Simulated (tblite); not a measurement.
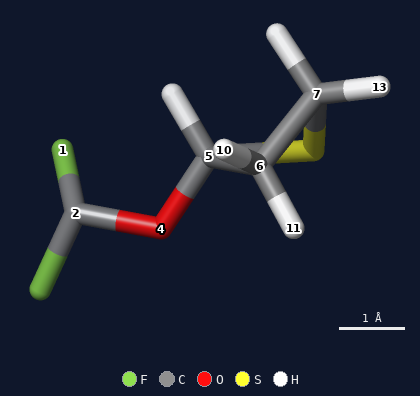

Figure 1. The input geometry (stick view, seen at a tilt; atoms are numbered from 1 in the order of the input). Bond lengths as drawn: C–C 1.51 to 1.52 Å, C–F 1.38 to 1.39 Å, C–H 1.09 to 1.12 Å, C–O 1.38 Å and C–S 1.82 to 1.83 Å.

Run report: C4H5F2OS, geometry relaxation (part 1 of 4)

- system: C4H5F2OS, multiplicity 2
- method: GFN2-xTB geometry optimisation, gas phase (tblite 0.8.0)

It belongs to a series of runs on one base structure; here: H removed from sp3 C.

## Input
```
{"job": {"kind": "relax", "xc": "GFN2-xTB", "basis": "xTB"}, "charge": 0, "multiplicity": 2}
F      2.522700    -1.108900     0.858900
C      2.362200     0.196200     0.421500
F      3.565500     0.647000    -0.086400
O      1.408600     0.365800    -0.563700
C      0.178700    -0.179600    -0.279100
C     -0.971800     0.793300    -0.496000
C     -1.848800    -0.434800    -0.602400
S     -0.546600    -1.161000    -1.640000
H      0.108700    -0.692100     0.709200
H     -1.202500     1.464600     0.354100
H     -0.900900     1.359100    -1.445300
H     -1.851000    -0.950800     0.389300
H     -2.829200    -0.298400    -1.058600
```

The first line tells a small driver script what to run in tblite; the rest is the geometry in Å.

Machine: 1 CPU thread, shared host.

Run as:
```bash
OMP_NUM_THREADS=1 python <driver script> task.json out
```

## Log
```
step      E/eV     max force
  0    -755.74795    2.049
  1    -755.97256    1.060
  2    -756.07465    0.907
  3    -756.13991    0.836
  4    -756.21227    0.524
  5    -756.23695    0.486
  6    -756.26524    0.396
  7    -756.28849    0.465
  8    -756.31266    0.359
  9    -756.33084    0.355
 10    -756.34443    0.330
 11    -756.35724    0.290
 12    -756.37253    0.364
 13    -756.38961    0.358
 14    -756.40476    0.302
 15    -756.41518    0.304
 16    -756.42420    0.292
 17    -756.43627    0.441
 18    -756.45197    0.438
 19    -756.46895    0.365
 20    -756.48458    0.309
 21    -756.50008    0.375
 22    -756.51717    0.492
 23    -756.53251    0.377
 24    -756.53851    0.323
 25    -756.53912    0.382
 26    -756.54919    0.176
 27    -756.55238    0.155
 28    -756.56338    0.186
 29    -756.56698    0.163
 30    -756.57021    0.098
 31    -756.57161    0.085
 32    -756.57287    0.089
 33    -756.57398    0.096
 34    -756.57516    0.099
 35    -756.57612    0.080
 36    -756.57697    0.088
 37    -756.57781    0.071
 38    -756.57891    0.098
 39    -756.58033    0.140
 40    -756.58231    0.192
 41    -756.58483    0.206
 42    -756.58804    0.160
 43    -756.59116    0.180
 44    -756.59169    0.279
 45    -756.59656    0.201
 46    -756.59992    0.133
 47    -756.60484    0.165
 48    -756.61354    0.538
 49    -756.61924    0.194
 50    -756.62352    0.159
 51    -756.62724    0.320
 52    -756.62970    0.096
 53    -756.63087    0.084
 54    -756.63349    0.103
 55    -756.63418    0.101
 56    -756.63559    0.107
 57    -756.63667    0.108
 58    -756.63809    0.098
 59    -756.63949    0.106
 60    -756.64104    0.115
 61    -756.64250    0.097
 62    -756.64190    0.268
 63    -756.64437    0.076
 64    -756.64502    0.075
 65    -756.64693    0.088
 66    -756.64764    0.080
 67    -756.64934    0.086
 68    -756.65033    0.129
 69    -756.65140    0.108
 70    -756.65279    0.107
 71    -756.65428    0.081
 72    -756.65563    0.109
 73    -756.65651    0.125
 74    -756.65764    0.115
 75    -756.65876    0.101
 76    -756.65989    0.077
 77    -756.66012    0.138
 78    -756.66151    0.085
 79    -756.66236    0.096
 80    -756.66624    0.134
 81    -756.66890    0.310
 82    -756.67247    0.178
 83    -756.67534    0.100
 84    -756.67768    0.158
 85    -756.67885    0.178
 86    -756.68044    0.125
 87    -756.68246    0.124
 88    -756.68358    0.104
 89    -756.68558    0.118
 90    -756.68634    0.053
 91    -756.68655    0.094
 92    -756.68685    0.049
 93    -756.68704    0.042
 94    -756.68751    0.036
 95    -756.68770    0.043
 96    -756.68788    0.049
 97    -756.68798    0.059
 98    -756.68812    0.067
 99    -756.68829    0.064
100    -756.68855    0.057
101    -756.68884    0.056
102    -756.68909    0.042
103    -756.68924    0.032
104    -756.68937    0.036
105    -756.68951    0.044
106    -756.68971    0.047
107    -756.68992    0.016
108    -756.68998    0.018
109    -756.69004    0.018
110    -756.69007    0.014
111    -756.69012    0.026
112    -756.69017    0.016
113    -756.69027    0.034
114    -756.69046    0.043
115    -756.69074    0.054
116    -756.69098    0.059
117    -756.69133    0.044
118    -756.69156    0.063
119    -756.69194    0.037
120    -756.69214    0.027
121    -756.69228    0.030
122    -756.69235    0.029
123    -756.69246    0.019
124    -756.69251    0.016
125    -756.69254    0.011
126    -756.69255    0.013
127    -756.69256    0.006
```

## Trajectory as extended XYZ (Å, eV, eV/Å), 61 of the 128 frames kept, from step=0 to step=127
```
13
Properties=species:S:1:pos:R:3:forces:R:3 step=0 energy=-755.74795
F     2.5227   -1.1089    0.8589   -0.1730   1.2560  -0.3620
C     2.3622    0.1962    0.4215    0.9350  -0.3920  -1.6270
F     3.5655    0.6470   -0.0864   -1.1660  -0.5570   0.7880
O     1.4086    0.3658   -0.5637    1.3120  -0.4100   1.5190
C     0.1787   -0.1796   -0.2791    0.7190   1.1140  -0.5120
C    -0.9718    0.7933   -0.4960   -0.5860   0.5370   1.3660
C    -1.8488   -0.4348   -0.6024   -1.1630   0.2530  -0.2730
S    -0.5466   -1.1610   -1.6400    0.0220  -1.3800   0.2850
H     0.1087   -0.6921    0.7092    0.3350   0.1760  -0.6880
H    -1.2025    1.4646    0.3541    0.1730  -0.0830  -0.3700
H    -0.9009    1.3591   -1.4453    0.0890  -0.3870   0.6630
H    -1.8510   -0.9508    0.3893   -0.5680   0.1790  -0.9110
H    -2.8292   -0.2984   -1.0586    0.0710  -0.3070   0.1220
13
Properties=species:S:1:pos:R:3:forces:R:3 step=2 energy=-756.07465
F     2.5193   -1.0735    0.8502    0.1290  -0.2660   0.1990
C     2.3903    0.1809    0.3823   -0.0030  -0.0700   0.3980
F     3.5428    0.6332   -0.0652    0.8850   0.1710  -0.1050
O     1.4434    0.3601   -0.5291   -0.2720   0.4090  -0.5530
C     0.1956   -0.1446   -0.2912    0.0470   0.1840  -0.0120
C    -0.9870    0.8000   -0.4652    0.0400  -0.1050   0.0570
C    -1.8716   -0.4243   -0.6083   -0.0280   0.1120  -0.2430
S    -0.5484   -1.2076   -1.6238   -0.1140  -0.5530   0.5500
H     0.1220   -0.6844    0.6802    0.2740   0.1430  -0.5120
H    -1.1994    1.4699    0.3522   -0.0520   0.2860   0.3070
H    -0.8989    1.3448   -1.4172   -0.0260  -0.1250   0.4220
H    -1.8750   -0.9458    0.3563   -0.5650  -0.0710  -0.3280
H    -2.8374   -0.3082   -1.0599   -0.3140  -0.1130  -0.1820
13
Properties=species:S:1:pos:R:3:forces:R:3 step=4 energy=-756.21227
F     2.5259   -1.0704    0.8583    0.0880  -0.2350   0.0760
C     2.4111    0.1735    0.3745    0.0450   0.2860   0.0390
F     3.5812    0.6319   -0.0555    0.3570  -0.0630  -0.0040
O     1.4563    0.3853   -0.5394    0.0050   0.3370  -0.3070
C     0.2070   -0.1134   -0.3021   -0.0520  -0.3190  -0.1180
C    -0.9953    0.7975   -0.4401    0.0330   0.0040  -0.0590
C    -1.8878   -0.4121   -0.6270   -0.0660  -0.1730  -0.0320
S    -0.5575   -1.2724   -1.5750   -0.0520   0.1000   0.3340
H     0.1502   -0.6714    0.6315    0.2280  -0.1010   0.2390
H    -1.2008    1.4905    0.3714   -0.0390  -0.0680   0.1590
H    -0.8995    1.3309   -1.3748   -0.0490   0.3210  -0.1980
H    -1.9312   -0.9484    0.3149   -0.4720  -0.1620   0.1590
H    -2.8640   -0.3211   -1.0754   -0.0250   0.0730  -0.2870
13
Properties=species:S:1:pos:R:3:forces:R:3 step=6 energy=-756.26524
F     2.5328   -1.0737    0.8624   -0.0400   0.3180  -0.2060
C     2.4255    0.1831    0.3682    0.0730   0.0360  -0.2150
F     3.6157    0.6251   -0.0489   -0.0900  -0.1740   0.0720
O     1.4660    0.4132   -0.5560    0.0900  -0.1030   0.1610
C     0.2122   -0.1146   -0.3131    0.0910  -0.0740   0.0970
C    -0.9989    0.7965   -0.4321   -0.0240  -0.0350  -0.1070
C    -1.9016   -0.4156   -0.6349   -0.1160  -0.0520   0.1830
S    -0.5642   -1.2989   -1.5338    0.0330   0.0970  -0.0260
H     0.1789   -0.6707    0.6229    0.2150  -0.0180   0.2800
H    -1.2032    1.4937    0.3885    0.0180  -0.3000  -0.0470
H    -0.9031    1.3432   -1.3645   -0.0830   0.2200  -0.0840
H    -1.9880   -0.9582    0.3036   -0.3630  -0.0240   0.1560
H    -2.8763   -0.3226   -1.1011    0.1950   0.1090  -0.2650
13
Properties=species:S:1:pos:R:3:forces:R:3 step=8 energy=-756.31266
F     2.5371   -1.0590    0.8531   -0.1020   0.2760  -0.1840
C     2.4421    0.1970    0.3523    0.0040  -0.0590  -0.1120
F     3.6489    0.6082   -0.0408   -0.1430  -0.0430  -0.0760
O     1.4766    0.4342   -0.5666   -0.0460  -0.2970   0.1720
C     0.2220   -0.1221   -0.3141    0.0670   0.2270   0.2700
C    -1.0021    0.7910   -0.4336    0.0080  -0.1110   0.0440
C    -1.9207   -0.4230   -0.6303    0.0060   0.0770   0.0830
S    -0.5687   -1.3165   -1.4954    0.0370  -0.0730  -0.1910
H     0.2227   -0.6703    0.6355    0.0900   0.1550   0.0840
H    -1.2046    1.4743    0.4027    0.0380  -0.3030  -0.1200
H    -0.9136    1.3709   -1.3601   -0.0930  -0.1250   0.2010
H    -2.0710   -0.9690    0.3053   -0.1690   0.1880  -0.0130
H    -2.8732   -0.3152   -1.1469    0.3040   0.0880  -0.1590
13
Properties=species:S:1:pos:R:3:forces:R:3 step=11 energy=-756.35724
F     2.5312   -1.0335    0.8332   -0.0190  -0.2110   0.1190
C     2.4542    0.2107    0.3327   -0.0570   0.0400   0.0710
F     3.6686    0.5934   -0.0505   -0.0300   0.1130  -0.2650
O     1.4782    0.4306   -0.5706   -0.0410   0.0940  -0.1800
C     0.2326   -0.1151   -0.2916   -0.0520  -0.1330  -0.0570
C    -1.0022    0.7730   -0.4279    0.0270  -0.0460   0.1470
C    -1.9307   -0.4259   -0.6247    0.1400  -0.0520  -0.1720
S    -0.5685   -1.3355   -1.4735    0.0700  -0.0260   0.1500
H     0.2671   -0.6532    0.6608   -0.1190   0.0970   0.0830
H    -1.2044    1.4291    0.4116   -0.0700   0.0610   0.2400
H    -0.9325    1.3793   -1.3361    0.0060  -0.1940   0.0970
H    -2.1615   -0.9556    0.3052    0.0310   0.1800  -0.1090
H    -2.8366   -0.2969   -1.2073    0.1150   0.0780  -0.1250
13
Properties=species:S:1:pos:R:3:forces:R:3 step=13 energy=-756.38961
F     2.5222   -1.0255    0.8253    0.0810  -0.0610   0.1030
C     2.4597    0.2212    0.3188   -0.0330  -0.0480  -0.0660
F     3.6742    0.5919   -0.0855   -0.1550   0.0260  -0.1840
O     1.4767    0.4293   -0.5841    0.0350   0.1520  -0.0630
C     0.2388   -0.1147   -0.2749   -0.0020  -0.3010  -0.1550
C    -1.0007    0.7533   -0.4044    0.0000   0.1140   0.0940
C    -1.9264   -0.4302   -0.6368   -0.0450  -0.0780  -0.0870
S    -0.5598   -1.3591   -1.4443    0.1530   0.0050   0.2920
H     0.2910   -0.6258    0.6872   -0.1360  -0.0390   0.1340
H    -1.2105    1.3949    0.4403   -0.0980   0.1260   0.3200
H    -0.9476    1.3613   -1.3005    0.1270   0.0830  -0.1470
H    -2.2315   -0.9220    0.2896    0.0920  -0.0290  -0.1060
H    -2.7905   -0.2741   -1.2693   -0.0190   0.0500  -0.1360
13
Properties=species:S:1:pos:R:3:forces:R:3 step=15 energy=-756.41518
F     2.5198   -1.0189    0.8233    0.1300   0.1230  -0.0070
C     2.4637    0.2266    0.3007   -0.0220  -0.0720  -0.1300
F     3.6718    0.5914   -0.1289   -0.1410  -0.0450  -0.0990
O     1.4761    0.4356   -0.5990   -0.0770  -0.0750   0.1190
C     0.2448   -0.1276   -0.2659   -0.0440   0.0010   0.1050
C    -1.0000    0.7417   -0.3768   -0.0280   0.1170  -0.0520
C    -1.9270   -0.4359   -0.6532   -0.0730   0.1070   0.0110
S    -0.5429   -1.3854   -1.3971    0.0750  -0.0520   0.1820
H     0.3071   -0.6020    0.7163   -0.0580  -0.0780   0.0590
H    -1.2215    1.3696    0.4854   -0.0160  -0.0390   0.0470
H    -0.9529    1.3502   -1.2727    0.1890   0.2280  -0.0680
H    -2.2943   -0.8939    0.2650    0.0680  -0.1870  -0.1090
H    -2.7491   -0.2511   -1.3358   -0.0030  -0.0260  -0.0570
13
Properties=species:S:1:pos:R:3:forces:R:3 step=17 energy=-756.43627
F     2.5300   -1.0092    0.8241    0.1060   0.0570  -0.0370
C     2.4629    0.2251    0.2808    0.0030   0.0310   0.0170
F     3.6592    0.5896   -0.1707    0.0510  -0.0200  -0.1290
O     1.4668    0.4351   -0.6026   -0.1830  -0.1870   0.0850
C     0.2429   -0.1377   -0.2512   -0.1170   0.2900   0.3110
C    -1.0010    0.7439   -0.3620   -0.0130   0.0080  -0.0960
C    -1.9305   -0.4315   -0.6661    0.0570   0.1240  -0.0270
S    -0.5254   -1.4068   -1.3488   -0.1380  -0.0970  -0.0280
H     0.3098   -0.5923    0.7420   -0.0040  -0.0280   0.0370
H    -1.2311    1.3516    0.5216    0.0390  -0.1180  -0.2340
H    -0.9391    1.3606   -1.2591    0.1620   0.1630   0.1800
H    -2.3271   -0.8900    0.2381    0.0070  -0.1460  -0.1000
H    -2.7217   -0.2377   -1.3849    0.0300  -0.0770   0.0210
13
Properties=species:S:1:pos:R:3:forces:R:3 step=19 energy=-756.46895
F     2.5558   -0.9897    0.8229    0.0660  -0.0530  -0.0200
C     2.4610    0.2255    0.2494    0.0960   0.1440   0.1320
F     3.6366    0.5852   -0.2528    0.1640  -0.0010  -0.1620
O     1.4379    0.4188   -0.5999   -0.0500  -0.0730   0.0400
C     0.2295   -0.1378   -0.2036   -0.0830   0.1150   0.1830
C    -1.0037    0.7490   -0.3455   -0.0270  -0.1370  -0.0190
C    -1.9313   -0.4177   -0.6895    0.0820  -0.0760  -0.1100
S    -0.5071   -1.4438   -1.2741   -0.3080   0.0100  -0.1470
H     0.3090   -0.5800    0.7931    0.0050   0.0650   0.1070
H    -1.2453    1.3142    0.5624   -0.0250   0.0230  -0.3290
H    -0.9012    1.3925   -1.2261    0.0780   0.0350   0.3550
H    -2.3728   -0.8943    0.1867   -0.0400   0.0580  -0.1420
H    -2.6728   -0.2214   -1.4616    0.0430  -0.1100   0.1120
13
Properties=species:S:1:pos:R:3:forces:R:3 step=21 energy=-756.50008
F     2.5850   -0.9670    0.8168    0.0920   0.0250  -0.0180
C     2.4685    0.2366    0.2190    0.1400   0.0640   0.0150
F     3.6215    0.5782   -0.3547    0.0150  -0.0620  -0.0770
O     1.4087    0.3972   -0.5933    0.1380   0.1010   0.1230
C     0.2149   -0.1359   -0.1419    0.1020  -0.3360  -0.1330
C    -1.0090    0.7404   -0.3235   -0.0410  -0.1440   0.0440
C    -1.9291   -0.4108   -0.7224   -0.0600  -0.1560  -0.0790
S    -0.5055   -1.4847   -1.2000   -0.1640   0.1540  -0.0450
H     0.3145   -0.5560    0.8603   -0.0110   0.0770   0.1310
H    -1.2649    1.2706    0.5902   -0.2000   0.2070  -0.0840
H    -0.8610    1.4242   -1.1613    0.0190  -0.0010   0.1840
H    -2.4394   -0.8855    0.1197   -0.0320   0.1760  -0.1770
H    -2.6084   -0.2069   -1.5476    0.0030  -0.1030   0.1170
13
Properties=species:S:1:pos:R:3:forces:R:3 step=23 energy=-756.53251
F     2.6261   -0.9341    0.8064    0.1680   0.1380  -0.0270
C     2.4914    0.2553    0.1788    0.0580  -0.0920  -0.1370
F     3.6096    0.5637   -0.4879   -0.1540  -0.1350   0.0640
O     1.3846    0.3810   -0.5791    0.1180   0.1270   0.1820
C     0.2081   -0.1543   -0.0747    0.1070  -0.3260  -0.1570
C    -1.0183    0.7143   -0.2861    0.0170   0.0150   0.0470
C    -1.9309   -0.4122   -0.7711   -0.0790   0.0070   0.0560
S    -0.5143   -1.5344   -1.1039    0.0350   0.1680   0.0530
H     0.3297   -0.5140    0.9503    0.0210  -0.0140  -0.0060
H    -1.3064    1.2271    0.6254   -0.2890   0.0940   0.0750
H    -0.8161    1.4551   -1.0574   -0.0370  -0.0620  -0.0840
H    -2.5446   -0.8536    0.0184    0.0100   0.1490  -0.1640
H    -2.5233   -0.1935   -1.6577    0.0250  -0.0690   0.0960
13
Properties=species:S:1:pos:R:3:forces:R:3 step=25 energy=-756.53912
F     2.6710   -0.9007    0.7975    0.1990   0.0720   0.0020
C     2.5148    0.2662    0.1387   -0.0670  -0.0910  -0.0810
F     3.5956    0.5443   -0.5984   -0.1060  -0.1310   0.0620
O     1.3706    0.3779   -0.5604   -0.0840  -0.0040   0.1030
C     0.2083   -0.1859   -0.0272   -0.0500   0.2260   0.1610
C    -1.0242    0.6915   -0.2480    0.0030   0.1460   0.0250
C    -1.9329   -0.4112   -0.8106   -0.0770   0.0940   0.0630
S    -0.5190   -1.5721   -1.0170   -0.0610   0.1170   0.0260
H     0.3468   -0.4774    1.0233    0.0600  -0.1290  -0.2250
H    -1.3601    1.1959    0.6624   -0.1470  -0.1890  -0.0730
H    -0.7825    1.4727   -0.9708   -0.0870  -0.1660  -0.1420
H    -2.6418   -0.8157   -0.0769    0.1910   0.1250  -0.2230
H    -2.4510   -0.1849   -1.7512    0.2260  -0.0710   0.3000
```

The GFN2-xTB geometry optimisation behind this (13 atoms in its input) took 0.77 s of wall time on one thread of Arm Neoverse V1, with a peak memory of 0.17 GiB. The machine was shared, so the time is rough.
